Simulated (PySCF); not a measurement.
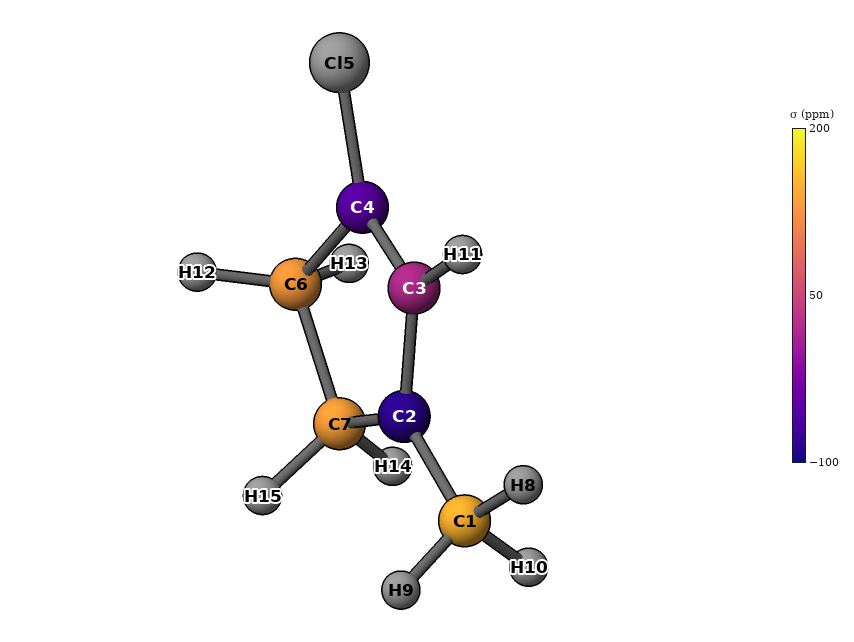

Atoms are coloured by their isotropic NMR shieldings (C only, the others grey). The species has charge +1 and is a spin singlet. Geometry: a frame of a GFN2-xTB molecular-dynamics simulation, not a minimum. Method: GIAO PBE0/pcSseg-1 NMR shielding, non-relativistic, gas phase (PySCF 2.14.0).

Give the isotropic NMR shieldings of the C atoms atom by atom.

```
atom  σ (ppm)
  C1    150.2
  C2    −83.3
  C3     22.0
  C4    −51.6
  C6    129.4
  C7    134.9
```

Cost: the PBE0/pcSseg-1 NMR shielding run behind this (15 atoms in its input) took 67 s on one thread (processor not recorded).
